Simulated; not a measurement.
# Sb on Ru(0001), hcp start, 2x2 cell: photoemission fingerprints, part 4 of 4

Aim: how the adsorbate changes the work function, the valence spectrum and the core levels in Sb on Ru(0001), hcp start, 2x2 cell. Spin–orbit coupling is left out of the bands throughout.

DFT, PBE, plane-wave PAW, scalar-relativistic; PAW set soft_1.

So far, work function, upper face (eV): step 2 (the clean face) 5.03; step 3 (relaxation) 4.67; step 4 (bands by layer) 4.67; step 5 (a slab without images along the normal) 4.67.

**7. Z+1 stand-in on atom 5**

System of this step: SbRu15Rh. The cell holds 17 atoms: 1 Sb, 15 Ru and 1 Rh. Cell: a = 5.440 Å, b = 5.440 Å, c = 23.170 Å, α = 90.0°, β = 90.0°, γ = 60.0°. It derives from Ru. Regions: ad, 1 atom (1 Sb); L1, 4 atoms (3 Ru and 1 Rh); L2, 4 atoms (4 Ru); L3, 4 atoms (4 Ru); rest, 4 atoms (4 Ru). Vacuum lies along c.

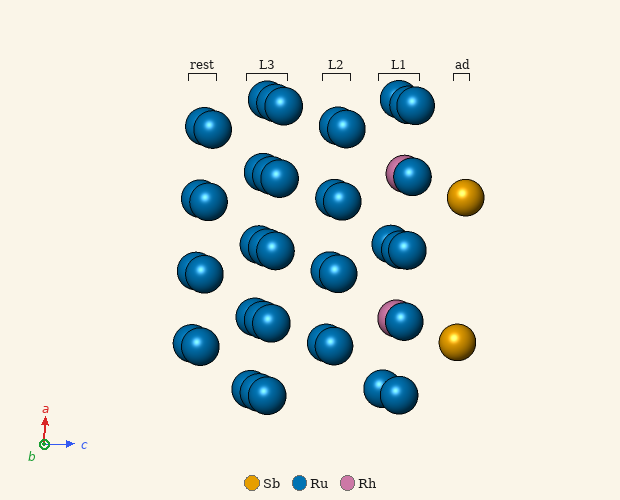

The cell of this step (antimony orange, ruthenium blue, rhodium pink). 2×1×1 cells are drawn. Some periodic images of atoms are drawn too.

The same swap on atom 5.

input.yaml

```yaml
crystal:
  lattice:
    - [5.44, 0.0, 0.0]
    - [2.72, 4.7111781966, 0.0]
    - [0.0, 0.0, 23.17]
  atoms:
    - { symbol: Sb, position: [0.3334717632, 0.3333314363, 0.6899245482] }
    - { symbol: Ru, position: [5.0482e-06, -2.3e-08, 0.5980261659] }
    - { symbol: Ru, position: [0.5081332205, -0.0162625475, 0.5996797715] }
    - { symbol: Ru, position: [-0.0162067613, 0.5081042498, 0.5996827356] }
    - { symbol: Rh, position: [0.5081588824, 0.5081567161, 0.5996770163] }
    - { symbol: Ru, position: [0.8331483173, 0.3337104289, 0.5081923017] }
    - { symbol: Ru, position: [0.3333320951, 0.3333335207, 0.5088969519] }
    - { symbol: Ru, position: [0.833148018, 0.8331444644, 0.508195579] }
    - { symbol: Ru, position: [0.3337132501, 0.833145135, 0.508188833] }
    - { symbol: Ru, position: [0.0, 0.0, 0.416055244] }
    - { symbol: Ru, position: [0.5, 0.0, 0.416055244] }
    - { symbol: Ru, position: [0.0, 0.5, 0.416055244] }
    - { symbol: Ru, position: [0.5, 0.5, 0.416055244] }
    - { symbol: Ru, position: [0.833333333, 0.333333333, 0.323694432] }
    - { symbol: Ru, position: [0.333333333, 0.333333333, 0.323694432] }
    - { symbol: Ru, position: [0.833333333, 0.833333333, 0.323694432] }
    - { symbol: Ru, position: [0.333333333, 0.833333333, 0.323694432] }
kpoints:
  mp_grid: { grid: [12, 12, 1] }
scf:
  occupations: { method: fermi_dirac, width: 0.05 }
  n_extra_bands: 16
hamiltonian:
  xc: pbe
  pseudopotentials: { kind: paw, paw: { folder: soft_1 } }
output:
  forces: true
  write_potential: true
  volumetric_format: []
efield:
  axis: 3
  dipole_correction: true
```

Run with:

```sh
$ dft run input.yaml --threads 8 --pin off --max-ram 40960MiB --backend cuda --events-out ev --progress --plain --runs-dir out
```

Numbers of over 12 decimals in the logs are rounded to 6 here.

The program printed:

```text
[...]
Crystal: 17 atoms, lattice volume = 593.820 Å³
Basis set: ecut = 420 eV, 11531 PW (Γ), exchange–correlation on 80×80×320 points (8 copies of the dense FFT grid, shifted against one another)
Bands: 152, of which v1, the nominal top of the filled ones, is band 136 counted from 1 (135 counted from 0)
Symmetry: 1 space group operations
[...]
k-points: 74 of 144 (time reversal used)
[...]
SCF iter   1: F=—  HF=-101072.108174 eV  |F-HF|=—  |Δ(HF+E_count)|=         —  Δρ=7.07e-2  dr2=4.10e1  ethr=3.10e-3  p=0.000 e·Å  D=2.70e-6 V/Å  ΔV_dip=-0.00 eV  dr2_dipole=2.56e-1  V_vac-E_F(+/−)=5.88/5.88 eV  ⟨swp⟩=7.4  Hψ=45832  notcnv=0
[...]
SCF iter   6: F=—  HF=-101061.990189 eV  |F-HF|=—  |Δ(HF+E_count)|=   1.69e-3  Δρ=3.02e-4  dr2=7.73e-4  ethr=2.55e-6  p=0.070 e·Å  D=2.13e-2 V/Å  ΔV_dip=-0.49 eV  dr2_dipole=1.50e-4  V_vac-E_F(+/−)=4.62/5.12 eV  ⟨swp⟩=2.9  Hψ=20577  notcnv=0
[...]
SCF 1 converged in 11 iterations: F = -101061.989460 eV  dr2 = 2.76e-8
[...]
SCF converged after 11 iterations
[...]
```

Wall time 6.6 s (1 × NVIDIA GB200 with 8 threads of Arm Neoverse V2, shared host); peak memory 1.5 GiB.

This step gave:

```
free energy             : -101061.9895 eV
energy at zero smearing : -101061.9087 eV
smearing term TS        : 0.1615 eV
Fermi energy            : 6.207 eV
```

**8. Z+1 stand-in on atom 10**

System of this step: SbRu15Rh. The cell holds 17 atoms: 1 Sb, 15 Ru and 1 Rh. Its edges and angles: a = 5.440 Å, b = 5.440 Å, c = 23.170 Å, α = 90.0°, β = 90.0°, γ = 60.0°. It derives from Ru. Regions: ad, 1 atom (1 Sb); L1, 4 atoms (4 Ru); L2, 4 atoms (4 Ru); L3, 4 atoms (1 Rh and 3 Ru); rest, 4 atoms (4 Ru). Vacuum lies along c.

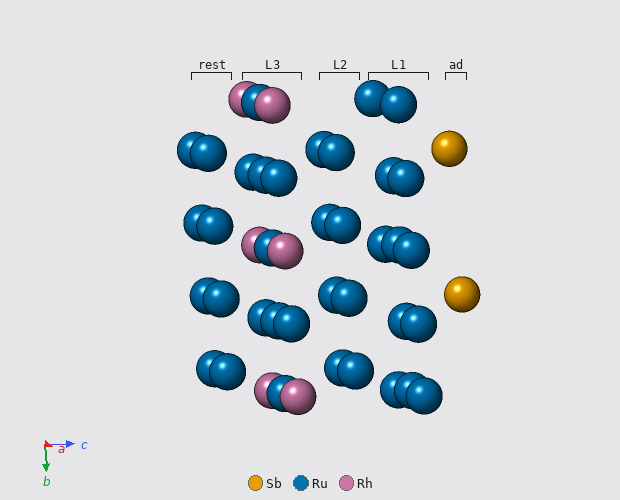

The cell of this step (antimony orange, ruthenium blue, rhodium pink). 1×2×1 cells are drawn. Some periodic images of atoms are drawn too.

The same swap on atom 10.

Changes to input.yaml since step 7:

```diff
@@ -10,3 +10,3 @@
     - { symbol: Ru, position: [-0.0162067613, 0.5081042498, 0.5996827356] }
-    - { symbol: Rh, position: [0.5081588824, 0.5081567161, 0.5996770163] }
+    - { symbol: Ru, position: [0.5081588824, 0.5081567161, 0.5996770163] }
     - { symbol: Ru, position: [0.8331483173, 0.3337104289, 0.5081923017] }
@@ -15,3 +15,3 @@
     - { symbol: Ru, position: [0.3337132501, 0.833145135, 0.508188833] }
-    - { symbol: Ru, position: [0.0, 0.0, 0.416055244] }
+    - { symbol: Rh, position: [0.0, 0.0, 0.416055244] }
     - { symbol: Ru, position: [0.5, 0.0, 0.416055244] }
```

The program printed:

```text
[...]
Crystal: 17 atoms, lattice volume = 593.820 Å³
Basis set: ecut = 420 eV, 11531 PW (Γ), exchange–correlation on 80×80×320 points (8 copies of the dense FFT grid, shifted against one another)
Bands: 152, of which v1, the nominal top of the filled ones, is band 136 counted from 1 (135 counted from 0)
Symmetry: 1 space group operations
[...]
k-points: 74 of 144 (time reversal used)
[...]
SCF iter   1: F=—  HF=-101071.643126 eV  |F-HF|=—  |Δ(HF+E_count)|=         —  Δρ=7.09e-2  dr2=4.16e1  ethr=3.10e-3  p=-0.000 e·Å  D=-6.90e-7 V/Å  ΔV_dip=0.00 eV  dr2_dipole=1.35e0  V_vac-E_F(+/−)=5.88/5.88 eV  ⟨swp⟩=7.5  Hψ=46064  notcnv=0
[...]
SCF iter   6: F=—  HF=-101061.625330 eV  |F-HF|=—  |Δ(HF+E_count)|=   8.95e-4  Δρ=3.33e-4  dr2=1.23e-3  ethr=3.27e-6  p=0.072 e·Å  D=2.19e-2 V/Å  ΔV_dip=-0.51 eV  dr2_dipole=2.23e-4  V_vac-E_F(+/−)=4.68/5.19 eV  ⟨swp⟩=3.3  Hψ=22225  notcnv=0  defer=1
[...]
SCF 1 converged in 11 iterations: F = -101061.624533 eV  dr2 = 2.14e-8
[...]
SCF converged after 11 iterations
[...]
```

It took 6.4 s on 1 × NVIDIA GB200 with 8 threads; peak memory 1.5 GiB; 26 s of CPU time.

Numbers from this step:

| Item | Value |
| --- | --- |
| free energy | -101061.6245 eV |
| energy at zero smearing | -101061.5452 eV |
| smearing term TS | 0.1587 eV |
| Fermi energy | 6.165 eV |

**9. Shifts from the Z+1 runs**

An atom with a screened core hole acts like the next element, so the difference of two such total energies is the shift between the two sites; positive is more bound. Shifts count from the last listed atom of each element.

```
atom   region  replaced by  shell meant  free energy (eV)  shift (eV)
 Ru2  layer 1           Rh           3d       -101061.969       -0.34
 Ru5  layer 1           Rh           3d       -101061.989       -0.36
Ru10  layer 3           Rh           3d       -101061.625       +0.00
```

The stand-in's nearest image is 5.4 Å away. The method gives no absolute levels and the same shift for every shell of an atom.

**10. Summary of results**

```yaml
work_function: 4.67 eV (other face 5.08 eV)
change_from_the_clean_face: -0.37 eV
ru_4d_centre_of_the_filled_part_above_minus_10_ev_from_the_plotted_curve_layer_1: -2.71 eV
ru_4d_centre_of_the_filled_part_above_minus_10_ev_from_the_plotted_curve_layer_3: -3.17 eV
ru_core_shifts_among_the_listed_atoms_from_the_last_listed_one: -0.36 to +0.00 eV
```

What this shows: The Fermi level of Sb on Ru(0001), hcp start, 2x2 cell lies 4.67 eV (other face 5.08 eV) below the vacuum, a change of -0.37 eV from the clean face. Only the strongest levels a point were stored, too few to count surface states. After relaxation Sb1 stands 2.10 Å above the top layer, bonded to 3 Ru atoms at 2.66 Å. The bare lower face differs from the lower face of the clean 1×1 slab by 0.01 eV, a measure of the error from mesh and slab. Core shifts by the Z+1 route: Ru -0.36 to +0.00 eV. Among the sites run, the most bound Ru 3d level is that of Ru10 (layer 3), bonded to 12 Ru; the least bound, 0.36 eV shallower, that of Ru5 (layer 1), bonded to 9 Ru and 1 Sb. At 21.2 eV the valence spectrum has its highest listed peaks within 10.8 eV at 0.5 eV (Ru 4d), 2.0 eV (Ru 4d), 2.7 eV (Ru 4d), 4.1 eV (Ru 4d) and 5.1 eV (Ru 4d). At 1486.7 eV the valence spectrum has its highest listed peaks within 13 eV at 2.0 eV (Ru 4d), 2.7 eV (Ru 4d), 3.5 eV (Ru 4d), 4.2 eV (Ru 4d) and 5.1 eV (Ru 4d), and the deeper Sb 4d line at 28.4 eV is higher still (without the spin–orbit splitting that a measurement shows). The shell named is the one with most of the intensity, cross sections included, not always the one with most states there. With Coulomb interaction cut along the normal, the work function stays within 0.02 eV. Semilocal functionals put filled localised shells such as Sb 4d too near the top of the filled states. Spin–orbit coupling is left out, which matters for the heavy atoms here. The slab's own atoms span 6.4 Å, so bulk bands appear as a few quantum-well levels, and states of the two faces can mix.

[Logs are printed without paths, hosts, clocks, repeated set-up lines and the standing remarks that a program may print on its own settings, such as how far it seeks lower states.]

[Hosts, paths, dates, database ids (printed as entryN), source tags and the programs' standing remarks are cut or masked in the printed files.]

[Maps of the electrostatic potential energy from the program leave out the sawtooth potential of an applied field or a dipole correction, so their vacuum need not be flat; work functions include it.]
